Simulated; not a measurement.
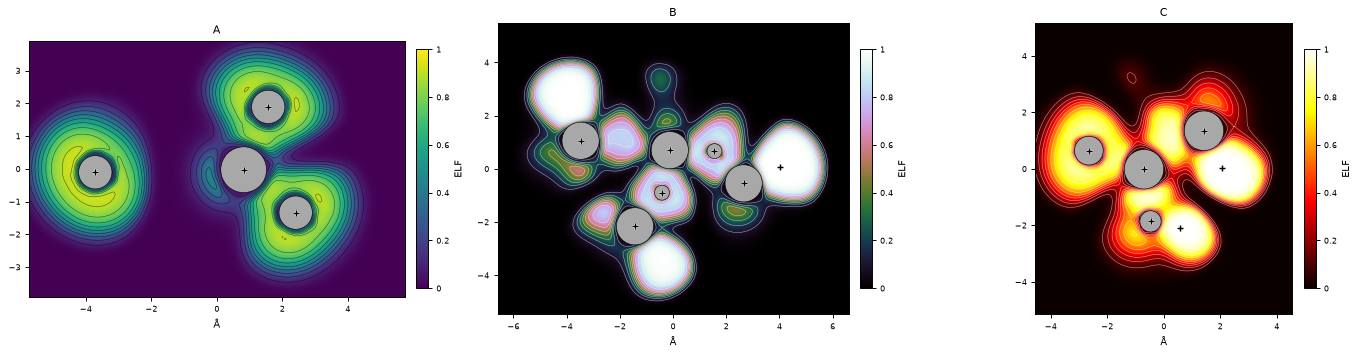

The ELF of 3 systems, each on a plane through atoms (crosses mark nuclei in the plane; grey discs cover the cores).

Computed with RKS PBE0-D4/def2-TZVPP.

System 1: CH$_{6}$Cl$_{2}$Si$_{2}$···HCl, the plane of atoms Cl3, Si1 and Cl4. The reactant side of a reaction path; geometry: PBE0-D4/def2-TZVP.

```
atom    x (Å)    y (Å)    z (Å)
  Si  -1.2578  -0.0061  -0.0264
  Si   0.2697  -1.4479   1.0007
  Cl  -2.6435  -1.1935  -0.9830
  Cl  -2.2223   1.0247   1.4740
   C  -0.5705   1.2074  -1.2432
   H   2.7464   0.3246   0.7849
  Cl   3.1590   0.9850  -0.2342
   H   1.0483  -2.1992  -0.0187
   H   1.2235  -0.6600   1.8361
   H  -0.4580  -2.3929   1.8839
   H  -0.0673   0.6804  -2.0570
   H   0.1521   1.8661  -0.7571
   H  -1.3797   1.8113  -1.6599
```

System 2: CH$_{3}$Cl$_{3}$Si···H$_{3}$Si···H$_{2}$O···H, the plane of atoms Cl4, Si1 and C5. A transition-state structure; geometry: PBE0-D4/def2-TZVP.

```xyz
16

Si    0.0695   -0.7669   -0.4987
Si   -0.6102    0.5645    1.5356
Cl   -0.4290   -2.3262    0.9270
Cl    1.9385   -1.4595   -1.0179
C    -1.2895   -1.1165   -1.7196
H     1.9616    1.4282   -0.2011
Cl    0.4307    1.3366   -1.5166
H     1.0966    0.4943    0.8504
O     2.1934    1.1298    0.7266
H    -0.3971    2.0407    1.6264
H    -0.4261   -0.0495    2.8688
H    -1.9727    0.3493    0.9896
H    -2.1888   -0.5664   -1.4338
H    -0.9864   -0.7871   -2.7131
H    -1.5146   -2.1831   -1.7151
H     2.1242    1.9118    1.2914
```

System 3: CH$_{14}$O$_{4}$Si$_{4}$, the plane of atoms Si1, O4 and Si5. A transition-state structure; geometry: PBE0-D4/def2-TZVP.

```xyz
23

Si   -0.5085    0.3431    0.2466
O    -0.2933    0.1242   -1.6840
Si    0.8007    0.4111   -2.8609
O    -1.2692    0.3842    1.7440
Si   -1.0856   -0.4695    3.1232
O     0.6365   -0.7734    0.5712
Si    1.7019   -1.8906    0.0391
C    -0.0465    2.1369    0.0986
H    -1.5559   -0.1630   -1.4528
O    -2.0389   -0.3256   -0.4772
H     0.5243    1.7076   -3.5396
H     2.1634    0.4748   -2.2646
H     0.7602   -0.6738   -3.8762
H    -1.2486   -1.9318    2.8922
H     0.2489   -0.2365    3.7386
H    -2.1349   -0.0232    4.0771
H     3.0804   -1.3463    0.1369
H     1.4275   -2.2725   -1.3716
H     1.5842   -3.0959    0.8982
H     0.0705    2.5921    1.0825
H    -0.8260    2.6866   -0.4377
H     0.8786    2.2615   -0.4683
H    -2.8693    0.0800   -0.2151
```

Match each panel to its system.

Panel A is system 1, CH$_{6}$Cl$_{2}$Si$_{2}$···HCl: the plane holds Si and Cl. Si–Cl (2.06 Å): the ELF peaks at about 0.85 between the atoms: a shared but strongly polarised pair. Panel B is system 3, CH$_{14}$O$_{4}$Si$_{4}$: the plane holds Si, O and H. Si–O (1.63 Å): the ELF peaks at about 0.85 between the atoms (a polar covalent bond). Panel C is system 2, CH$_{3}$Cl$_{3}$Si···H$_{3}$Si···H$_{2}$O···H: the plane holds Si, Cl, C and H. C–Si (1.86 Å): the ELF peaks at about 0.95 between the atoms: a covalent bond.

Run times: 3 timed runs behind this (PBE0-D4/def2-TZVPP; inputs of 13 to 23 atoms) took 5 to 18 s of wall time each, on one NVIDIA H100 GPU, with 4 threads of AMD EPYC 7R13. Launch command of the longest: `dft run in.yaml --threads 4 --pin off --events-out ev --progress --plain --max-ram 66560MiB --backend cuda --devices 0, --max-vram 37GiB`. The hosts and some GPUs were shared, and the program was a development build.
